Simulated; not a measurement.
# Run report: SnSi₄₆C₄₈ (charge +1), geometry relaxation (part 2 of 3)

SnSi₄₆C₄₈ (defect cell, 95 atoms in the cell, total charge +1); DFT, PBEsol, PAW, plane waves; cutoff 420 eV, 1×1×1 k-mesh, Fermi–Dirac smearing of 0.01 eV.

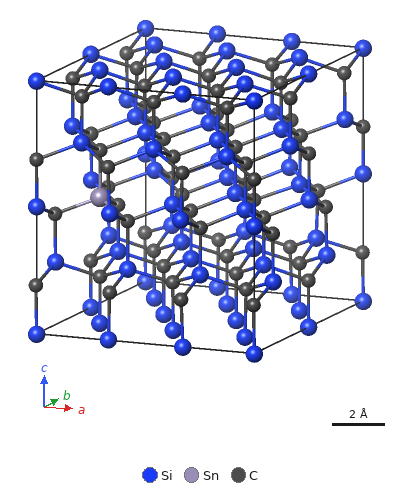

**Figure 1.** The input geometry (ball-and-stick view of the cell of the calculation, seen slightly off an axis). An atom can appear more than once, as a periodic image.

## The program's output, continued
```
relax step   3: F+E_penalty+E_count = -46403.42107630 eV  Δ(F+E_penalty+E_count) = -5.449e-1 eV  max|allowed force component| = 3.209e-1 eV/Å  Δτ_max = 0.0915 Å  (12 SCF iters, dr2 threshold 1.00e-4 eV, accepted)
preconditioner: auto → Resta (q_TF=auto, 2.334 Å⁻¹)  ε∞=4.7  [insulator: Δε(μ)=0.264 eV  Ē_g=12.136 eV  σ=0.010 eV  W_gap=1.00  n_scr=218 (ndim 8)  ℏωp=23.3 eV  f_vac=0.000  D(μ)=0.00/eV (n_scr^D=0)  ε∞_Penn≈4.7]
spin=Collinear: Resta preconditioning applied to the charge; magnetization (m = ρ↑ − ρ↓) channel mixes plain (no charge-response kernel on spin).
the starting moments were not kept: 1 of 8 ended reversed and 2 kept their direction, counting a site from 0.1 of the cell's largest site moment. The largest reversed, site 77 (counted from 0, in the order of the report's site_moments_mub), started with +0.125 μB and closes at -6.5e-2 μB in its sphere.
relax step   4: F+E_penalty+E_count = -46403.42016265 eV  Δ(F+E_penalty+E_count) = +9.137e-4 eV  max|allowed force component| = 4.921e-1 eV/Å  Δτ_max = 0.0389 Å  (12 SCF iters, dr2 threshold 6.44e-6 eV, rejected (line search))
SCF iter   1: F=—  HF=-46403.450605 eV  |F-HF|=—  |Δ(HF+E_count)|=         —  Δρ=6.99e-4 (↑6.70e-4 ↓6.99e-4)  dr2=2.06e-2  dr2_m=1.45e-4  M=1.000 μB ∫|m|=1.474 μB  β_m=0.30  ethr=5.46e-5  ⟨swp⟩=3.0  Hψ=1103  notcnv=0  defer=174
preconditioner: auto → Resta (q_TF=auto, 2.334 Å⁻¹)  ε∞=4.7  [insulator: Δε(μ)=0.260 eV  Ē_g=12.133 eV  σ=0.010 eV  W_gap=1.00  n_scr=218 (ndim 8)  ℏωp=23.3 eV  f_vac=0.000  D(μ)=0.00/eV (n_scr^D=0)  ε∞_Penn≈4.7]
spin=Collinear: Resta preconditioning applied to the charge; magnetization (m = ρ↑ − ρ↓) channel mixes plain (no charge-response kernel on spin).
SCF iter   2: F=—  HF=-46403.447321 eV  |F-HF|=—  |Δ(HF+E_count)|=   3.28e-3  Δρ=4.71e-4 (↑4.38e-4 ↓4.71e-4)  dr2=7.92e-3  dr2_m=7.37e-5  M=1.000 μB ∫|m|=1.473 μB  β_m=0.48  ethr=5.30e-6  ⟨swp⟩=2.0  Hψ=671  notcnv=0  defer=174
SCF iter   3: F=—  HF=-46403.444174 eV  |F-HF|=—  |Δ(HF+E_count)|=   3.15e-3  Δρ=2.78e-4 (↑2.78e-4 ↓2.25e-4)  dr2=3.59e-3  dr2_m=4.55e-5  M=1.000 μB ∫|m|=1.474 μB  β_m=0.48  ethr=2.04e-6  ⟨swp⟩=2.5  Hψ=748  notcnv=0  defer=174
SCF iter   4: F=—  HF=-46403.442391 eV  |F-HF|=—  |Δ(HF+E_count)|=   1.78e-3  Δρ=6.09e-5 (↑6.09e-5 ↓5.51e-5)  dr2=1.16e-4  dr2_m=4.49e-6  M=1.000 μB ∫|m|=1.472 μB  β_m=0.56  ethr=9.23e-7  ⟨swp⟩=2.5  Hψ=711  notcnv=0  defer=174
SCF iter   5: F=—  HF=-46403.444874 eV  |F-HF|=—  |Δ(HF+E_count)|=   2.48e-3  Δρ=2.64e-5 (↑2.56e-5 ↓2.64e-5)  dr2=3.26e-5  dr2_m=6.97e-7  M=1.000 μB ∫|m|=1.472 μB  β_m=0.60  ethr=2.98e-8  ⟨swp⟩=2.5  Hψ=754  notcnv=0  defer=174
SCF iter   6: F=—  HF=-46403.444698 eV  |F-HF|=—  |Δ(HF+E_count)|=   1.76e-4  Δρ=1.87e-5 (↑1.87e-5 ↓1.31e-5)  dr2=1.50e-5  dr2_m=7.18e-7  M=1.000 μB ∫|m|=1.472 μB  β_m=0.55  ethr=8.38e-9  ⟨swp⟩=2.0  Hψ=693  notcnv=0  defer=174
SCF iter   7: F=—  HF=-46403.444697 eV  |F-HF|=—  |Δ(HF+E_count)|=   7.10e-7  Δρ=7.81e-6 (↑7.81e-6 ↓4.73e-6)  dr2=1.11e-6  dr2_m=2.04e-7  M=1.000 μB ∫|m|=1.472 μB  β_m=0.59  ethr=3.85e-9  ⟨swp⟩=2.0  Hψ=499  notcnv=0  defer=174
SCF iter   8: F=—  HF=-46403.444697 eV  |F-HF|=—  |Δ(HF+E_count)|=   2.08e-7  Δρ=4.21e-6 (↑4.21e-6 ↓4.02e-6)  dr2=3.32e-7  dr2_m=1.04e-7  M=1.000 μB ∫|m|=1.471 μB  β_m=0.69  ethr=2.86e-10  ⟨swp⟩=2.0  Hψ=702  notcnv=0  defer=174
SCF iter   9: F=—  HF=-46403.444697 eV  |F-HF|=—  |Δ(HF+E_count)|=   1.59e-7  Δρ=3.47e-6 (↑3.47e-6 ↓1.46e-6)  dr2=1.57e-7  dr2_m=4.71e-8  M=1.000 μB ∫|m|=1.471 μB  β_m=0.71  ethr=2.57e-11  ⟨swp⟩=12.0  Hψ=2890  notcnv=0
iter 10 did not close the SCF: its close was put off for a magnetic moment that had not settled (scf_convergence_deferred on its scf_iter line)
SCF iter  10: F=-46403.444697 eV  HF=-46403.444697 eV  |F-HF|=1.16e-10  |Δ(HF+E_count)|=   5.08e-8  Δρ=1.73e-6 (↑1.73e-6 ↓1.22e-6)  dr2=2.21e-8  dr2_m=1.74e-8  M=1.000 μB ∫|m|=1.471 μB  β_m=0.86  ethr=2.57e-11  ⟨swp⟩=3.5  Hψ=1314  notcnv=0
iter 11 did not close the SCF: its close was put off for a magnetic moment that had not settled (scf_convergence_deferred on its scf_iter line)
SCF iter  11: F=-46403.444697 eV  HF=-46403.444697 eV  |F-HF|=4.48e-9  |Δ(HF+E_count)|=   3.79e-8  Δρ=1.05e-6 (↑1.05e-6 ↓6.28e-7)  dr2=1.20e-8  dr2_m=5.34e-9  M=1.000 μB ∫|m|=1.472 μB  β_m=0.93  ethr=5.69e-12  ⟨swp⟩=1.0  Hψ=1376  notcnv=0
iter 12 did not close the SCF: its close was put off for a magnetic moment that had not settled (scf_convergence_deferred on its scf_iter line)
SCF iter  12: F=-46403.444697 eV  HF=-46403.444697 eV  |F-HF|=5.46e-10  |Δ(HF+E_count)|=   1.30e-8  Δρ=5.51e-7 (↑5.51e-7 ↓3.80e-7)  dr2=2.82e-9  dr2_m=1.67e-9  M=1.000 μB ∫|m|=1.472 μB  β_m=0.96  ethr=3.08e-12  ⟨swp⟩=1.0  Hψ=1373  notcnv=0
iter 13 did not close the SCF: its close was put off for a magnetic moment that had not settled (scf_convergence_deferred on its scf_iter line)
SCF iter  13: F=-46403.444697 eV  HF=-46403.444697 eV  |F-HF|=2.98e-10  |Δ(HF+E_count)|=   3.85e-9  Δρ=3.96e-7 (↑3.96e-7 ↓2.31e-7)  dr2=1.35e-9  dr2_m=8.10e-10  M=1.000 μB ∫|m|=1.472 μB  β_m=0.98  ethr=1.00e-12  ⟨swp⟩=1.0  Hψ=1369  notcnv=0
SCF iter  14: F=-46403.444697 eV  HF=-46403.444697 eV  |F-HF|=4.53e-9  |Δ(HF+E_count)|=   3.44e-9  Δρ=4.39e-7 (↑4.39e-7 ↓2.19e-7)  dr2=5.63e-9  dr2_m=5.05e-10  M=1.000 μB ∫|m|=1.472 μB  ethr=1.00e-12  ⟨swp⟩=1.0  Hψ=1373  notcnv=0
the starting moments were not kept: 1 of 8 ended reversed and 2 kept their direction, counting a site from 0.1 of the cell's largest site moment. The largest reversed, site 77 (counted from 0, in the order of the report's site_moments_mub), started with +0.125 μB and closes at -6.4e-2 μB in its sphere.
SCF 5 converged in 14 iterations: F = -46403.444697 eV  dr2 = 5.63e-9
  greatest PAW one-centre occupation: 0.992 electrons in one spin orbital (limit 2), on the Sn atom at site 46 (counted from 0), in its partial waves of l = 2
relax step   5: F+E_penalty+E_count = -46403.44469745 eV  Δ(F+E_penalty+E_count) = -2.362e-2 eV  max|allowed force component| = 1.937e-2 eV/Å  Δτ_max = 0.0190 Å  (14 SCF iters, accepted)
```

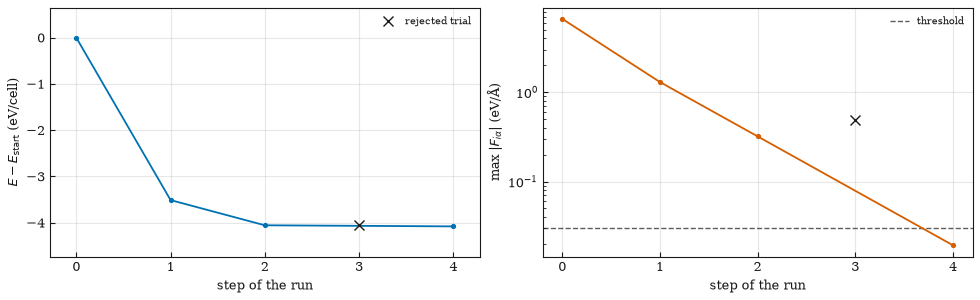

**Figure 2.** Progress of the relaxation, step by step (the first geometry is step 0 here and step 1 in the log).

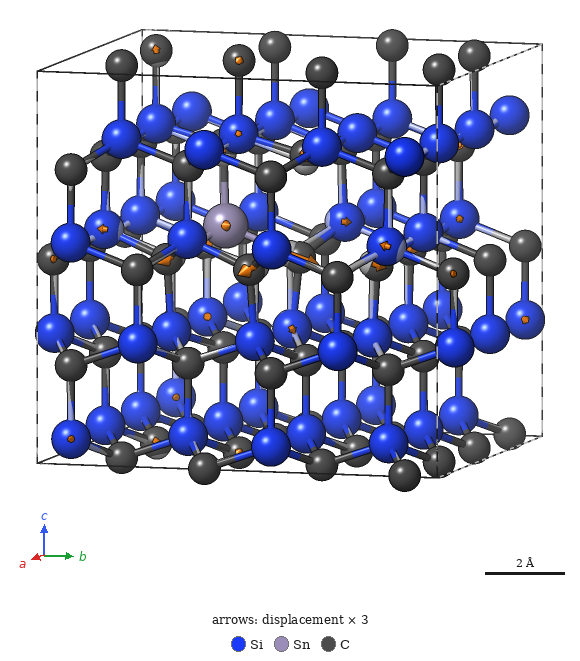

**Figure 3.** Start (faint) and end (solid) with the displacements as orange arrows, magnified 3 times (ball-and-stick view of the cell of the calculation (origin shifted), seen slightly off an axis). C74 moves most: 0.27 Å. Largest moves by element: C 0.27 Å, Sn 0.10 Å, Si 0.10 Å. The cell stays as it was. Distances before and after: Sn47–C72 1.865 → 2.115 Å, Sn47–C62 1.883 → 2.082 Å, Sn47–C74 1.890 → 2.083 Å, Sn47–C73 1.904 → 2.086 Å. Among the angles that change: Si3–C74–Si13 110.5° → 118.9°, Si5–C73–Sn47 109.5° → 101.4°, C78–Si9–C82 111.7° → 103.8°. After 4 geometry steps the energy has fallen by 4.079 eV per cell of the calculation. Largest force component: 6.6 eV/Å at the start, 0.019 eV/Å at the end. The line search rejected the trial step at point 3 (counted from 0) and went back. (Atoms are counted from 1 in the order of the input.)

```
SCF converged after 14 iterations
Magnetization: 1.0000 μB (195.0000 up, 194.0000 down)
Absolute magnetization: 1.4754 μB (∫|ρ↑−ρ↓|, with the PAW one-centre terms)
Spin contamination: 0.0741 ħ² per cell (⟨S²⟩ above its minimum at these occupations)
Per-site moments (μB) at R_I (Å): [(4.1532093747966124e-5, 0.7694213673042222), (-0.00010810575933801821, 0.7668810487900332), (0.0008888362787805926, 0.7598510111962693), (0.0001903857304210444, 0.7730780916942873), (0.0001948101510863259, 0.7616034963763489), (0.0001481644690090561, 0.7661431607191393), (-5.431234291264427e-5, 0.767837060779268), (0.0008381219093317158, 0.758734383188311), (0.00
Free energy (F): -46403.444697 eV
Harris-Foulkes:  -46403.444697 eV  (|F-HF|=4.53e-9)
Internal energy: -46403.444697 eV  (E = F + TS)
E sigma→0 (E₀):  -46403.444697 eV
Entropy (-TS):   -0.000001 eV (-0.000 meV/atom)
Fermi energy:    9.553292 eV
--- Per-component energies (eV) ---
  E_band       = 1204.224950
  E_kinetic    = 6576.485270
  E_local      = -6349.667523  (includes V_loc(G=0)·N_el)
  E_nonlocal   = 2421.056100
  E_hartree    = 2291.029402
  E_xc         = -5277.086040
  E_vxc        = -5223.435994  (∫ρ·V_xc dr)
  E_paw        = -31599.214130  (= ΣΔE_a)
  E_vpaw       = -802.272600  (= ΣTr[D̂ρ^β])
  E_aug_tail   = 0.000618  (compensation charges beyond the density's cutoff)
  E_ewald      = -14468.797847
  E_core_change = 2.749454  (= ΣΔE_core)
  E_smearing   = -0.000001  (= −TS)
  E_closure    = 0.000000  (closes the sum)
  E_deformation_potential = 18.029948  (in the stress; not in F)
  Σ components = -46403.444697   (vs F -46403.444697, Δ=0.00e0)
--- Forces (eV/Å), atoms counted from 1 ---
  atom   1  Si     0.00151349     0.01469709    -0.00565245
  atom   2  Si     0.00072233     0.00386264     0.00048053
  atom   3  Si    -0.00581335     0.00035476    -0.00571949
  atom   4  Si     0.00329270    -0.00509568    -0.00101063
  atom   5  Si    -0.00212861    -0.00511894     0.00007763
  atom   6  Si     0.00610711     0.00586478     0.00161976
  atom   7  Si     0.01244272    -0.00672013    -0.01140273
  atom   8  Si     0.00053659     0.00752694    -0.00068440
  atom   9  Si     0.00659632    -0.00359306     0.00266840
  atom  10  Si    -0.00117932     0.00002423    -0.00273095
  atom  11  Si     0.00776495     0.00144405     0.00581750
  atom  12  Si    -0.01604542     0.00470651    -0.00156234
  atom  13  Si     0.00194146    -0.00388274    -0.00085635
  atom  14  Si    -0.00064733     0.00140488    -0.00146857
  atom  15  Si     0.00688798    -0.00444787    -0.00129913
  atom  16  Si    -0.00040121    -0.00142870    -0.00488218
  atom  17  Si     0.00100476     0.00256435     0.00177042
  atom  18  Si    -0.00893451     0.00236271     0.00450610
  atom  19  Si     0.00474204    -0.00376320     0.00596169
  atom  20  Si    -0.00151430     0.00110395     0.00092125
  atom  21  Si     0.00148242    -0.00095536    -0.00156131
  atom  22  Si    -0.00591374     0.00403309    -0.00196105
  atom  23  Si    -0.00478232     0.00066659     0.00286234
  atom  24  Si    -0.00587571     0.00127719     0.00152165
  atom  25  Si     0.00054196     0.00036020     0.00306675
  atom  26  Si    -0.00108607     0.01497104     0.01069590
  atom  27  Si     0.00812085    -0.00025266     0.00607708
  atom  28  Si    -0.00015312     0.00470760    -0.00029546
  atom  29  Si    -0.00051987     0.00035994    -0.00419506
  atom  30  Si    -0.00164584     0.00235844    -0.00238405
  atom  31  Si    -0.00137482    -0.00153757     0.00521948
  atom  32  Si     0.00014264    -0.00064582     0.00253073
  atom  33  Si    -0.00253106     0.00111443     0.00398769
  atom  34  Si     0.00352434    -0.00068836     0.00047527
  atom  35  Si    -0.00080928     0.00106792     0.00383096
  atom  36  Si    -0.00192941     0.00221585     0.00077475
  atom  37  Si     0.00408725     0.00637516    -0.00216704
  atom  38  Si     0.00803810     0.00015706     0.00228705
  atom  39  Si    -0.00090364     0.00051999     0.00203823
  atom  40  Si    -0.00621634    -0.00069454    -0.00471898
  atom  41  Si     0.00457742     0.00221885    -0.00231456
  atom  42  Si    -0.00088593     0.00194370     0.00051936
  atom  43  Si     0.00038730    -0.00078206     0.00011052
  atom  44  Si     0.00220556     0.00051789    -0.00145926
  atom  45  Si     0.00150889     0.00107016     0.00454495
  atom  46  Si     0.00202760     0.00080406     0.00040460
  atom  47  Sn     0.00614298     0.00428749     0.00306177
  atom  48  C      0.00193546     0.00072703    -0.00164620
  atom  49  C      0.00415940     0.00184728     0.00047798
  atom  50  C      0.00123189    -0.00162145     0.00684799
  atom  51  C     -0.00005009    -0.00254185     0.00395808
  atom  52  C      0.00107858    -0.00086734    -0.00135874
  atom  53  C     -0.00082225     0.00276005     0.00108344
  atom  54  C     -0.00041425    -0.00117913     0.00606172
  atom  55  C      0.00325922    -0.00082918    -0.00298472
  atom  56  C     -0.00193762    -0.00065263    -0.00070279
  atom  57  C     -0.00114496    -0.00001505    -0.00373314
  atom  58  C      0.00110911     0.00230337    -0.00273749
  atom  59  C     -0.00098597    -0.00375352     0.00112657
  atom  60  C     -0.00007165    -0.00395937     0.00455285
  atom  61  C      0.00004190    -0.00005911    -0.00371808
  atom  62  C     -0.00045925    -0.00250299    -0.01407474
  atom  63  C     -0.00054148    -0.00409541     0.00023596
  atom  64  C     -0.00290805     0.00117140     0.00001182
  atom  65  C      0.00001011    -0.00474987    -0.00156150
  atom  66  C     -0.00307534    -0.00607353     0.00165384
  atom  67  C     -0.00094579    -0.00071735    -0.00109094
  atom  68  C     -0.00146203    -0.00008468     0.00764053
  atom  69  C     -0.00089478    -0.00335192     0.00106736
  atom  70  C     -0.00219341     0.00036842    -0.00467508
  atom  71  C     -0.00384429    -0.00066637    -0.00014756
  atom  72  C     -0.01937106    -0.00334998    -0.00603200
  atom  73  C      0.00044156    -0.00216761    -0.00121439
  atom  74  C      0.01276113     0.01607649     0.00138529
  atom  75  C     -0.00376973    -0.00291537    -0.00014217
  atom  76  C      0.00841939     0.00622586    -0.00279271
  atom  77  C      0.01164234    -0.01099531    -0.00090986
  atom  78  C     -0.01252918    -0.01030010    -0.00477322
  atom  79  C     -0.00126591    -0.00409972    -0.00296285
  atom  80  C      0.00060275    -0.00005854    -0.00402209
  atom  81  C     -0.00541705    -0.00035153     0.00141611
  atom  82  C     -0.00295449    -0.00150553    -0.00065311
  atom  83  C     -0.00329110    -0.00055705     0.00185932
  atom  84  C      0.00123972    -0.00110226     0.00069909
  atom  85  C     -0.00151254     0.00057427    -0.00021324
  atom  86  C      0.00042069     0.00096418    -0.00094598
  atom  87  C      0.00377507    -0.00627614     0.01009482
  atom  88  C     -0.00589622    -0.00208821     0.00166124
  atom  89  C     -0.00118737    -0.00067865    -0.00002045
  atom  90  C      0.00127669    -0.00042849     0.00022081
  atom  91  C      0.00232454    -0.00099886     0.00065459
  atom  92  C      0.00114078    -0.00077087    -0.00186642
  atom  93  C     -0.00040331    -0.00003467    -0.00259972
  atom  94  C     -0.00106559    -0.00124279    -0.00260362
  atom  95  C     -0.00152989    -0.00273064    -0.00208253
  max |Σ_I F_I| component: 4.95e-5 eV/Å
--- Charged-cell corrections in eV (Makov–Payne, q = +1.000 e, ε = 9.700) ---
  F (periodic)     = -46403.444697  (uncorrected; the corrections below are reported, never added to it)
  E_corr1          = +0.210028  (monopole, q²α_M/2εL)
  F Makov-Payne    = -46403.234670  (F + E_corr1; no measured alignment; for a localised charge, not one spread in a band: unchecked)
--- Band table (eV) ---
```

Timing: the PBEsol relaxation behind this (95 atoms in its input) took 40 s of wall time on one NVIDIA H100 GPU, with 4 threads of AMD EPYC 7R13. Launch command: `dft run in.yaml --threads 4 --pin off --max-ram 42750MiB --runs-dir r --events-out ev --progress --plain --backend cuda --devices 0, --max-vram 37GiB`. The host was shared with other jobs. The program was a development build.
